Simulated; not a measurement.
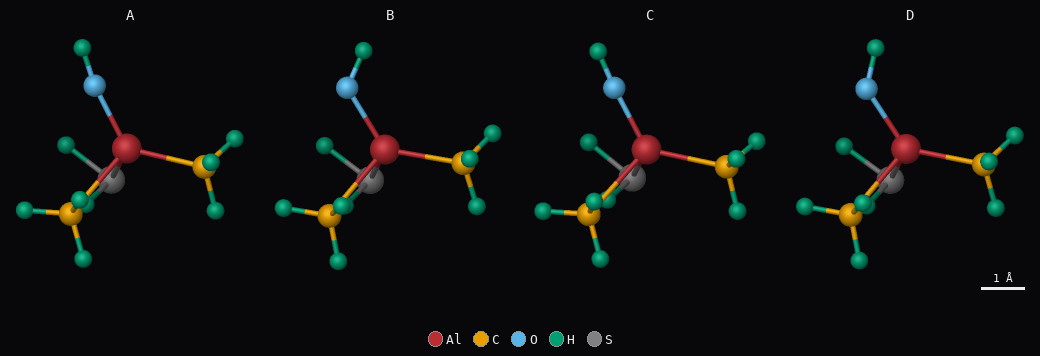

4 geometries from one constrained relaxation of C₂H₉AlOS, in shuffled order. The picture is a ball-and-stick view, seen at a tilt.

The reaction that was planned forms Al1–S6, C2–H5 and breaks Al1–C2, H5–S6 (atoms numbered from 1 in input order).

The calculation used an electronic-structure code, RKS PBE0-D4/def2-SVP. Set-up: held fixed: the distance between atoms 1 (Al) and 6 (S), the distance between atoms 2 (C) and 5 (H), the distance between atoms 1 (Al) and 2 (C), the distance between atoms 5 (H) and 6 (S), counting from 1; force threshold 0.04 eV/Å; at most 150 steps.

Order the frames from highest to lowest energy.

Answer. C, A, D, B. They are steps 0, 5, 9, 13, at +5.02 kcal/mol, +2.30 kcal/mol, +1.08 kcal/mol relative to the last. Over 11 accepted moves (13 points after the start) the energy falls by 5.02 kcal/mol. Largest force component left free by the constraints: 0.97 eV/Å at the start, 0.033 eV/Å at the end. The line search rejected the trial steps at points 6, 11 of the run, counted from 0. An H atom moves most after the best rigid fit: 0.60 Å. By element the largest moves are H 0.60 Å, O 0.18 Å, C 0.12 Å, S 0.07 Å, Al 0.05 Å. Among the contacts that change: Al–O 1.646 → 1.718 Å, Al–C 1.980 → 1.944 Å, H–S 1.328 → 1.352 Å, H–O 0.945 → 0.958 Å. Bond angles that change, for instance: Al–O–H 176.2° → 124.2°, Al–C–H 122.4° → 117.3°, Al–S–H 46.3° → 50.2°. Cost: 18 s on 8 threads of Arm Neoverse V2, with other jobs on the host.
